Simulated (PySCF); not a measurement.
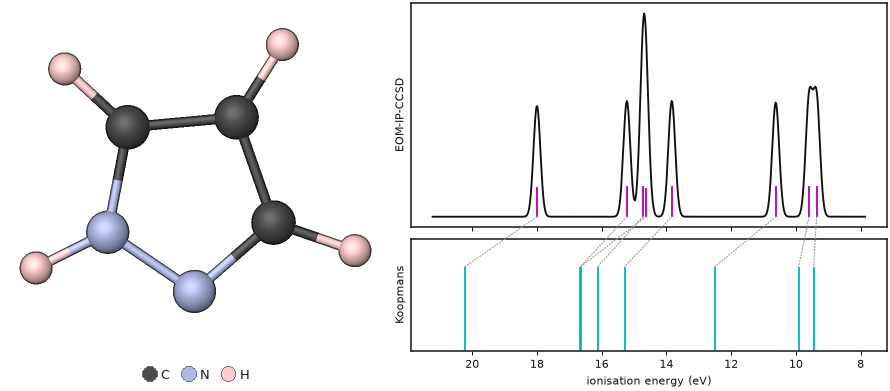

Valence photoelectron lines of C₃H₄N₂ (1H-pyrazole), SMILES c1cn[nH]c1: vertical EOM-IP-CCSD/aug-cc-pVDZ (frozen core, PySCF 2.14.0, at a PBE0-D3(BJ)/def2-SVP geometry (no frequency check); 8 lines, one for each of the 8 highest orbitals, so a line of a deeper orbital can be missing among them) above, Hartree-Fock orbital energies with the sign turned below, non-relativistic; dotted lines join each line to its leading orbital. Stick heights are one-hole weights (summed over degenerate lines), not cross-sections; Gaussian width 0.25 eV.

Question: Do correlation and relaxation change the order of the lines?

Answer: Only among lines under 0.15 eV apart or orbitals under 0.1 eV apart: the order is HOMO, HOMO−1, HOMO−2, HOMO−3, HOMO−5, HOMO−4, HOMO−6, HOMO−7.

Question: List the lines.

Answer:
```tsv
hole	EOM-IP-CCSD (eV)	Koopmans (eV)	one-hole weight
HOMO	9.36	9.45	0.95
HOMO-1	9.59	9.92	0.95
HOMO-2	10.62	12.51	0.94
HOMO-3	13.84	15.29	0.95
HOMO-5	14.64	16.65	0.88
HOMO-4	14.73	16.13	0.95
HOMO-6	15.22	16.66	0.95
HOMO-7	18.00	20.22	0.91
```

Known limits of this run: small basis, so the lines can lie some tenths of an eV too low.

Time and hardware: the PySCF run behind this (9 atoms in its input) took 3.9 min of wall time on one thread of Arm Neoverse V2, with a peak memory of 2.7 GiB. The host was shared with other jobs, which can slow a run.
